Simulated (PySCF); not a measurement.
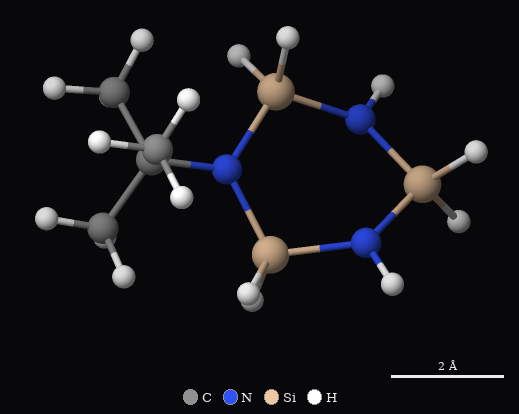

C$_{4}$H$_{17}$N$_{3}$Si$_{3}$, before the relaxation. A ball-and-stick model, seen at a tilt.

The start comes from GFN2-xTB. Its atoms were then displaced at random by about 0.01 Å.

These are results of PySCF 2.14.0, density-fitted response routines, PBE0-D3(BJ)/def2-SVP geometry optimisation, gas phase, not measurements.

```xyz
27

C    -2.1298    1.2255    0.5263
C    -1.4812   -0.0421    0.0444
C    -2.1111   -0.3979   -1.3185
C    -1.7463   -1.1453    1.0563
N    -0.0308    0.1223   -0.0910
Si    0.8642   -0.9958   -1.0514
N     2.4533   -1.2322   -0.3848
Si    3.5242    0.0079    0.1638
N     2.4645    1.3428    0.4815
Si    0.7927    1.2963    0.9036
H    -1.9381    2.0641   -0.1503
H    -1.8074    1.5285    1.5224
H    -3.2567    1.1183    0.5441
H    -1.7654   -1.3621   -1.6478
H    -3.1802   -0.4320   -1.2313
H    -1.8132    0.3650   -2.0408
H    -1.3603   -0.8732    2.0263
H    -2.8628   -1.2813    1.1691
H    -1.3369   -2.0917    0.7383
H     0.2782   -2.3513   -1.0087
H     0.9083   -0.4936   -2.4411
H     2.8739   -2.1420   -0.5796
H     4.4931    0.4442   -0.8627
H     4.1768   -0.5059    1.3659
H     2.9413    2.1947    0.6691
H     0.3440    2.6872    0.6133
H     0.6350    0.9609    2.3434
```

**Where does the relaxation end?**

The energy falls by 0.354 eV in 12 geometry steps. The largest move after the best rigid fit is that of H25, 0.86 Å. Largest moves by element: H 0.86 Å, N 0.26 Å, Si 0.21 Å, C 0.19 Å. Some distances before and after: Si8–H24 1.461 → 1.498 Å, N5–Si6 1.724 → 1.760 Å, C1–H13 1.132 → 1.100 Å, C3–H15 1.073 → 1.101 Å. Bond angles that change, for instance: Si6–N7–Si8 126.2° → 119.3°, Si6–N5–Si10 120.6° → 114.9°, Si8–N7–H22 116.4° → 121.4°. Among other motions, torsion angles change about Si8–N9 by about 25°, N9–Si10 by about 25°.

Final geometry:

```xyz
27

C    -2.1571    1.1587    0.7016
C    -1.5032   -0.0629    0.0517
C    -2.1798   -0.2949   -1.3024
C    -1.7040   -1.2784    0.9626
N    -0.0555    0.1898   -0.1463
Si    0.9628   -0.8924   -1.0898
N     2.4184   -1.3251   -0.2239
Si    3.4992   -0.0764    0.2966
N     2.4733    1.3273    0.2205
Si    0.8082    1.4262    0.7391
H    -2.0693    2.0460    0.0571
H    -1.7075    1.3894    1.6814
H    -3.2265    0.9693    0.8757
H    -1.7816   -1.1889   -1.8054
H    -3.2640   -0.4412   -1.1778
H    -2.0179    0.5713   -1.9613
H    -1.2195   -1.1090    1.9364
H    -2.7736   -1.4752    1.1366
H    -1.2634   -2.1825    0.5162
H     0.2321   -2.1684   -1.3495
H     1.3236   -0.2707   -2.3988
H     2.5197   -2.2805    0.1007
H     4.6736    0.2002   -0.5896
H     4.0280   -0.4250    1.6539
H     2.8631    2.1726   -0.1840
H     0.3604    2.8207    0.4404
H     0.6893    1.2111    2.2179
```

The end point in the same view:

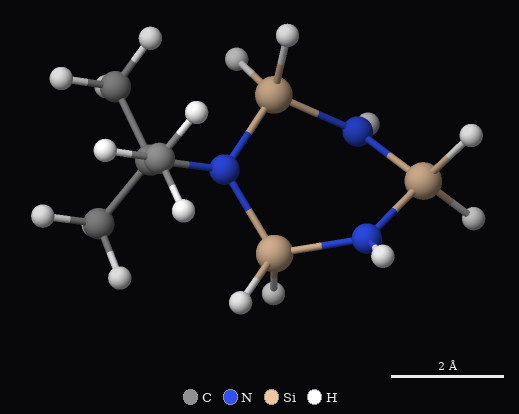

The PBE0-D3(BJ)/def2-SVP geometry optimisation behind this (27 atoms in its input) took 21 min of wall time on one thread of Intel Xeon at 2.5 GHz, with a peak memory of 1.1 GiB. The host was shared, so the time is rough.
